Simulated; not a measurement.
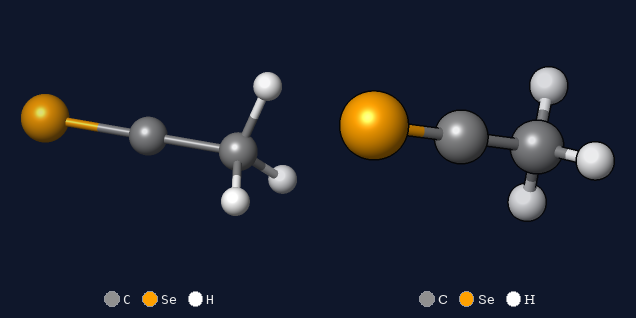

Simulated data, not a measurement (program: the program).

Two views of one molecule.

Charge +1, singlet.

Q: What is the molecular formula?

A: C2H3Se(+), 6 atoms: 2 carbon, 3 hydrogen and 1 selenium.

Q: Count the bonded pairs by element.

A: 3 C–H, 1 C–C, 1 C–Se. Sticks follow a distance rule.

Time and hardware: the PBE0-D4/def2-TZVP run behind this (6 atoms in its input) needed 13 s of wall time on 2 threads of Arm Neoverse V2. The host was shared with other jobs. The program was a development build.
